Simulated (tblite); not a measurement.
**Si2H4Cl2O (SMILES [SiH3]O[SiH](Cl)Cl) at GFN2-xTB**

What is the electronic atomisation energy of Si2H4Cl2O at GFN2-xTB? 

Program for the calculation: tblite 0.8.0.

14 further runs of the same task are left out: 14 set aside as unsound or not needed.

## 1. The structure to begin with

The species is Si2H4Cl2O (9 atoms), meant as a singlet with charge 0. As SMILES, `[SiH3]O[SiH](Cl)Cl`. The shape is that of a PBE0-D4/def2-TZVP optimisation. This is one conformer, not always the lowest.

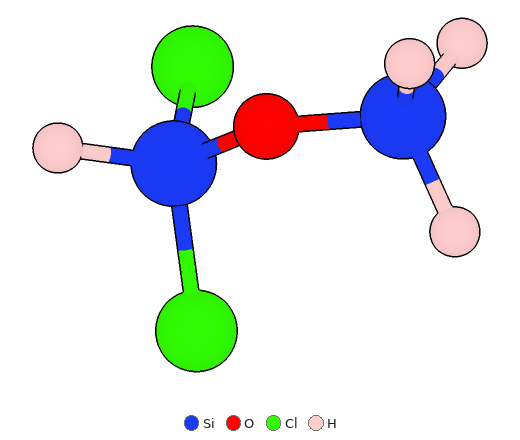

Viewed from a chosen angle; silicon blue, oxygen red, chlorine green, hydrogen pink.

## 2. Energy and forces at GFN2-xTB

xtb_job.py

```python
"""GFN2-xTB energy and gradient"""
import json
import numpy as np
from tblite.interface import Calculator
from tblite.interface import symbols_to_numbers

geometry = """
Si    -1.499700    -0.523200     0.020000
O     -0.219600     0.500500    -0.159700
Si     1.376000     0.680200    -0.086800
Cl     2.028900     0.361300     1.818000
Cl     2.287500    -0.668900    -1.314500
H     -2.728400     0.261800    -0.238000
H     -1.514900    -1.062200     1.401600
H     -1.385400    -1.634500    -0.955200
H      1.744200     2.038900    -0.502800
"""
lines = [l.split() for l in geometry.strip().splitlines()]
symbols = [l[0] for l in lines]
numbers = np.array(symbols_to_numbers(symbols))
positions = np.array([l[1:4] for l in lines], float) / 0.5291772

tb = Calculator("GFN2-xTB", numbers, positions, charge=0, uhf=0)
tb.set("accuracy", 0.1)
tb.add("spin-polarization", 1.0)
sp = tb.singlepoint()

print(f"total energy: {sp.get('energy') * 27.211386:.8f} eV")
eps = np.atleast_2d(sp.get("orbital-energies")) * 27.211386
occ = np.atleast_2d(sp.get("orbital-occupations"))
filled = occ.sum(axis=0) if eps.shape[0] == 1 else occ[0]
homo = np.nonzero(filled > 0.5)[0].max()
print(f"HOMO {eps[0, homo]:.4f} eV")
if homo + 1 < eps.shape[1]:
    print(f"LUMO {eps[0, homo + 1]:.4f} eV, gap {eps[0, homo + 1] - eps[0, homo]:.4f} eV")
mu = sp.get("dipole") * 2.541746
print(f"|mu|: {np.linalg.norm(mu):.4f} D, components " + " ".join(f"{c:.4f}" for c in mu))
q = sp.get("charges")
g = sp.get("gradient")
print("atom     charge      dE/dx        dE/dy        dE/dz   (Eh/bohr)")
for i, s in enumerate(symbols):
    print(f"{s:<2}{i + 1:<3} {q[i]:9.4f} {g[i, 0]:12.7f} {g[i, 1]:12.7f} {g[i, 2]:12.7f}")
print(f"gradient norm {np.linalg.norm(g):.6f} Eh/bohr")
out = {k: np.asarray(sp.get(k)).tolist() for k in ("energy", "gradient", "charges", "dipole", "orbital-energies", "orbital-occupations")}
out.update(symbols=symbols, positions=(positions * 0.529177210903).tolist())
json.dump(out, open("results.json", "w"))
```

On the command line:

```bash
python xtb_job.py
```

Output:

```text
------------------------------------------------------------
  cycle        total energy    energy error   density error
------------------------------------------------------------
      1     -18.47026356352  -1.8541097E+01   2.6283313E-01
      2     -18.83573702855  -3.6547347E-01   1.2651377E-01
      3     -18.84281647278  -7.0794442E-03   6.0044023E-02
      4     -18.86137311725  -1.8556644E-02   3.1066978E-02
      5     -18.86625070699  -4.8775897E-03   1.4259441E-02
      6     -18.86641114081  -1.6043382E-04   5.1258738E-03
      7     -18.86653252716  -1.2138635E-04   1.7716172E-03
      8     -18.86653802107  -5.4939035E-06   9.8831915E-04
      9     -18.86653585416   2.1669083E-06   1.0998480E-03
     10     -18.86653022603   5.6281265E-06   1.1199128E-03
     11     -18.86654640082  -1.6174784E-05   3.4126822E-04
     12     -18.86654754524  -1.1444206E-06   1.0387494E-04
     13     -18.86654754620  -9.5793951E-10   8.6164740E-05
     14     -18.86654763747  -9.1270806E-08   1.7478346E-05
     15     -18.86654764029  -2.8275160E-09   5.5525512E-06
     16     -18.86654764020   9.5582209E-11   6.4020695E-06
     17     -18.86654764061  -4.1533355E-10   1.4085351E-06
------------------------------------------------------------

 total:                                   0.043 sec
total energy: -513.38491034 eV
HOMO -11.8419 eV
LUMO -5.8138 eV, gap 6.0282 eV
|mu|: 2.0344 D, components -1.7992 0.8359 -0.4506
atom     charge      dE/dx        dE/dy        dE/dz   (Eh/bohr)
Si1      0.5354    0.0096935    0.0067991   -0.0011954
O 2     -0.4221    0.0027666    0.0034443   -0.0006774
Si3      0.5878   -0.0139839    0.0011645   -0.0015009
Cl4     -0.2189    0.0044410   -0.0012985    0.0091254
Cl5     -0.2200    0.0055608   -0.0062784   -0.0058253
H 6     -0.0780   -0.0098194    0.0000592   -0.0005461
H 7     -0.0791   -0.0027316   -0.0041328    0.0067046
H 8     -0.0792   -0.0022430   -0.0068332   -0.0042881
H 9     -0.0258    0.0063159    0.0070758   -0.0017968
gradient norm 0.029987 Eh/bohr
```

Run time: 0.35 s. Hardware: 1 thread of Intel Xeon at 2.50GHz (Skylake/Cascade Lake), shared host.

## 3. The Cl atom: the energy at GFN2-xTB

script.py

```python
import json
import numpy as np
from ase import Atom, Atoms
from tblite.ase import TBLite
from ase.units import kcal, mol as mol_
from ase.units import Debye

mol = Atoms([
    Atom("Cl", (0.000000, 0.000000, 0.000000)),
])
start = mol.get_positions()

mol.calc = TBLite(
    method="GFN2-xTB",
    charge=0,
    multiplicity=2,
    accuracy=0.1,
    spin_polarization=1.0,
    verbosity=0,
)
print(f"Potential energy: {mol.get_potential_energy() / (kcal / mol_):.6f} kcal/mol")
print(f"Dipole: {np.linalg.norm(mol.get_dipole_moment()) / Debye:.4f} D")
print("Charges:", np.round(mol.get_charges(), 4))
json.dump(dict(energy=mol.get_potential_energy(), forces=mol.get_forces().tolist(), dipole=mol.get_dipole_moment().tolist(), charges=mol.get_charges().tolist(),
               symbols=mol.get_chemical_symbols(), start=start.tolist(), final=mol.positions.tolist()), open("results.json", "w"))
```

Run the same way, it converges to -4.49055 Eh (log not shown).

## 4. The H atom: the energy at GFN2-xTB

run.py

```python
"""GFN2-xTB single point with ASE"""
import json
import numpy as np
from ase import Atom, Atoms
from tblite.ase import TBLite
from ase.units import Debye

molecule = Atoms([
    Atom("H", (0.000000, 0.000000, 0.000000)),
])
start = molecule.get_positions()

molecule.calc = TBLite(
    method="GFN2-xTB",
    multiplicity=2,
    accuracy=0.1,
    spin_polarization=1.0,
    verbosity=0,
)
print(f"E: {molecule.get_potential_energy():.6f} eV")
print(f"Dipole: {np.linalg.norm(molecule.get_dipole_moment()) / Debye:.4f} D")
for a, q in zip(molecule, molecule.get_charges()):
    print(f"{a.symbol}{a.index + 1} {q:+.4f}")
json.dump(dict(energy=molecule.get_potential_energy(), forces=molecule.get_forces().tolist(), dipole=molecule.get_dipole_moment().tolist(), charges=molecule.get_charges().tolist(),
               symbols=molecule.get_chemical_symbols(), start=start.tolist(), final=molecule.positions.tolist()), open("results.json", "w"))
```

On the command line:

```bash
python run.py
```

Output:

```text
E: -11.681719 eV
Dipole: 0.0000 D
H1 +0.0000
```

It took 0.41 s on 1 thread of Intel Xeon at 2.50GHz (Skylake/Cascade Lake), shared host.

## 5. The O atom: the energy at GFN2-xTB

input.xyz

```xyz
1
start geometry
O      0.000000     0.000000     0.000000
```

run.py

```python
# GFN2-xTB single point
import json
import numpy as np
from tblite.interface import Calculator
from tblite.interface import symbols_to_numbers

symbols = list(map(str, np.loadtxt("input.xyz", skiprows=2, usecols=0, dtype=str, ndmin=1)))
numbers = np.array(symbols_to_numbers(symbols))
positions = np.loadtxt("input.xyz", skiprows=2, usecols=(1, 2, 3), ndmin=2) / 0.5291772

tb = Calculator("GFN2-xTB", numbers, positions, charge=0, uhf=2)
tb.set("verbosity", 0)
tb.set("accuracy", 0.1)
tb.add("spin-polarization", 1.0)
result = tb.singlepoint()

print(f"Energy: {result.get('energy') * 27.211386:.8f} eV")
eps = np.atleast_2d(result.get("orbital-energies")) * 27.211386
occ = np.atleast_2d(result.get("orbital-occupations"))
filled = occ.sum(axis=0) if eps.shape[0] == 1 else occ[0]
homo = np.nonzero(filled > 0.5)[0].max()
print(f"HOMO {eps[0, homo]:.4f} eV")
if homo + 1 < eps.shape[1]:
    print(f"LUMO {eps[0, homo + 1]:.4f} eV, gap {eps[0, homo + 1] - eps[0, homo]:.4f} eV")
mu = result.get("dipole") * 2.541746
print(f"Dipole moment: {np.linalg.norm(mu):.4f} D, components " + " ".join(f"{c:.4f}" for c in mu))
q = result.get("charges")
print("Charges:", " ".join(f"{s}{i + 1}={c:+.4f}" for i, (s, c) in enumerate(zip(symbols, q))))
out = {k: np.asarray(result.get(k)).tolist() for k in ("energy", "gradient", "charges", "dipole", "orbital-energies", "orbital-occupations")}
out.update(symbols=symbols, positions=(positions * 0.529177210903).tolist())
json.dump(out, open("results.json", "w"))
```

Run the same way, it converges to -3.82331 Eh (log not shown).

## 6. The Si atom: a single-point energy at GFN2-xTB

xtb_job.py

```python
import json
import numpy as np
from tblite.interface import Calculator
from tblite.interface import symbols_to_numbers

geometry = """
Si     0.000000     0.000000     0.000000
"""
lines = [l.split() for l in geometry.strip().splitlines()]
symbols = [l[0] for l in lines]
numbers = np.array(symbols_to_numbers(symbols))
positions = np.array([l[1:4] for l in lines], float) / 0.52917721

calculator = Calculator("GFN2-xTB", numbers, positions, charge=0, uhf=2)
calculator.set("verbosity", 0)
calculator.set("accuracy", 0.1)
calculator.add("spin-polarization", 1.0)
wfn = calculator.singlepoint()

print(f"total energy: {wfn.get('energy') * 2625.4996:.8f} kJ/mol")
eps = np.atleast_2d(wfn.get("orbital-energies")) * 27.211386
occ = np.atleast_2d(wfn.get("orbital-occupations"))
filled = occ.sum(axis=0) if eps.shape[0] == 1 else occ[0]
homo = np.nonzero(filled > 0.5)[0].max()
print("  MO   occupation   energy/eV")
for i in range(max(0, homo - 4), min(eps.shape[1], homo + 5)):
    print(f"{i + 1:4d} {filled[i]:10.4f} {eps[0, i]:12.4f}")
mu = wfn.get("dipole") * 2.541746
print(f"Dipole moment: {np.linalg.norm(mu):.4f} D, components " + " ".join(f"{c:.4f}" for c in mu))
q = wfn.get("charges")
print("Charges:", " ".join(f"{s}{i + 1}={c:+.4f}" for i, (s, c) in enumerate(zip(symbols, q))))
out = {k: np.asarray(wfn.get(k)).tolist() for k in ("energy", "gradient", "charges", "dipole", "orbital-energies", "orbital-occupations")}
out.update(symbols=symbols, positions=(positions * 0.529177210903).tolist())
json.dump(out, open("results.json", "w"))
```

Run the same way, it converges to -1.59836 Eh (log not shown).

## 7. Summary of results

Level: GFN2-xTB.

```
                                      quantity         value
                        molecule: total energy  -18.86655 Eh
                       molecule: dipole moment        2.03 D
                         molecule: HOMO energy     -11.84 eV
                         molecule: LUMO energy      -5.81 eV
                       molecule: HOMO–LUMO gap       6.03 eV
            molecule: largest force on an atom    0.726 eV/Å
                         Cl atom: total energy   -4.49055 Eh
                        Cl atom: dipole moment        0.00 D
             Cl atom: largest force on an atom    0.000 eV/Å
                          H atom: total energy   -0.42930 Eh
                         H atom: dipole moment        0.00 D
              H atom: largest force on an atom    0.000 eV/Å
                          O atom: total energy   -3.82331 Eh
                         O atom: dipole moment        0.00 D
 O atom: HOMO energy (as the program lists it)     -17.02 eV
              O atom: largest force on an atom    0.000 eV/Å
                         Si atom: total energy   -1.59836 Eh
                        Si atom: dipole moment        0.00 D
Si atom: HOMO energy (as the program lists it)      -5.62 eV
Si atom: LUMO energy (as the program lists it)       0.28 eV
             Si atom: largest force on an atom    0.000 eV/Å
                 electronic atomisation energy     31.245 eV
```

What this shows: Taking the molecule apart into free atoms costs 31.25 eV (721 kcal/mol), before zero-point energy and without spin-orbit coupling. The largest force (molecule) is 0.73 eV/Å: the shape isn't a stationary point for this species at this level. Tight-binding and semi-empirical models aren't fitted to free atoms, so this value can be far from the true one.
